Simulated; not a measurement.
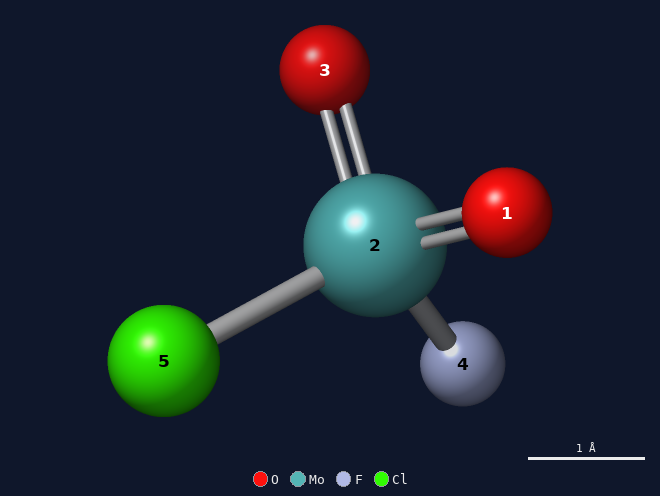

The species is neutral and a spin singlet. Computed geometry: PBE-D4/def2-SVP optimisation. No frequency run is at hand to confirm it as a minimum.

Q: How are the neighbours of atom 2 arranged?

A: Mo2 has 4 neighbours (O1 at 1.69, O3 at 1.69, F4 at 1.85, Cl5 at 2.27 Å); the arrangement is tetrahedral.

A run of the calculation behind this (5 atoms in its input) took 5.5 s on 4 threads of Arm Neoverse V1. The host was shared, so the time is rough. The program was a development build.
